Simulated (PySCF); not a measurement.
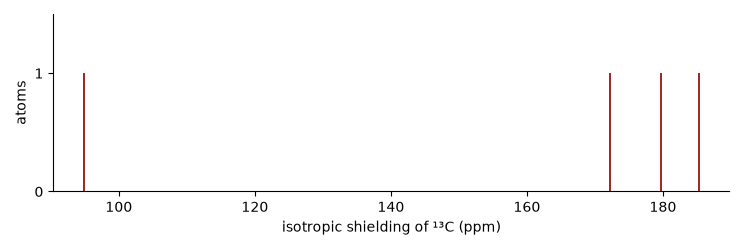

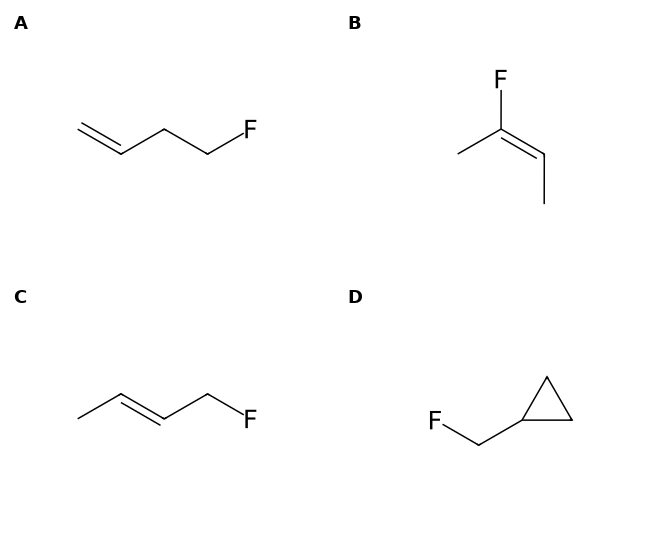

The sticks are computed shieldings of one of the molecules, for one fixed geometry (GFN2-xTB) with near-equal lines merged to their mean. Low shielding means a high chemical shift. Method: GIAO PBE0/pcSseg-1 NMR shielding, non-relativistic, gas phase (PySCF 2.14.0).

Which molecule gives this pattern?

D, `FCC1CC1`. Its 4 C atoms give lines at 94.9, 172.3, 179.7, 185.2 ppm.

Cost: 4 timed runs behind this (PBE0/pcSseg-1 NMR shielding; inputs of 12 atoms) took 7.5 to 9 s of wall time each, on one thread (processor not recorded).
